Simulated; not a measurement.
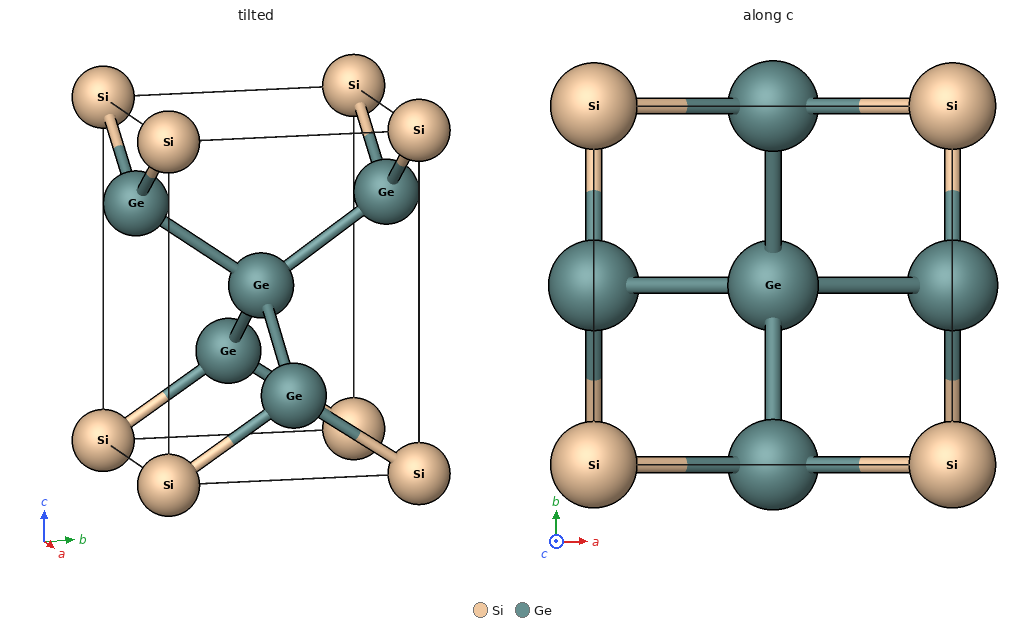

Ball-and-stick drawing of the structure, looking slightly off an axis and along the c axis. The conventional unit cell is drawn as a box.

SiGe3, space group P-4m2 (No. 115), a = 4.151 Å, b = 4.151 Å, c = 5.594 Å, α = 90.00°, β = 90.00°, γ = 90.00°. Source of the structure: a structure type filled with these elements by a generator (whether the compound takes this form wasn't checked). The cell was then strained or its atoms displaced on purpose. It was run through an electronic-structure code as a DFT input.

This one geometry was computed with an electronic-structure code (DFT, plane waves, PAW) at three levels of theory: PBE, HSE06 and r2SCAN. It was relaxed with r2SCAN and then strained.

Which level gives the highest pressure at this volume, and what does that say about its equilibrium volume?

Answer. Highest: PBE (-3.0 GPa), which points to the largest equilibrium volume. Lowest, with the smallest volume: HSE06 (-5.5 GPa) and r2SCAN (-5.7 GPa). Levels within 0.5 GPa of each other can't be told apart.

How does the band gap change with the level of theory?

Answer. PBE: a gap of 0.08 eV, indirect; r2SCAN: a gap of 0.09 eV, indirect; HSE06: a gap of 0.40 eV, indirect.

Collect the results in a table.

Answer.
| level | cutoff (eV) | k-mesh of the run's cell | gap (eV) | pressure (GPa) |
| --- | --- | --- | --- | --- |
| PBE | 420 | 6×6×6 | 0.08 | -3.0 |
| HSE06 | 420 | 4×4×4 | 0.40 | -5.5 |
| r2SCAN | 500 | 6×6×6 | 0.09 | -5.7 |

Gaps are taken on the k-mesh, the band path or extra points of each run.

Wall times with 4 atoms in the input: PBE single point, 3.5 s; r2SCAN single point, 7.5 s; HSE06 single point, 57 s. They ran on 4 threads (processor not recorded). Each time covers all that its run computed. The program was a development build.
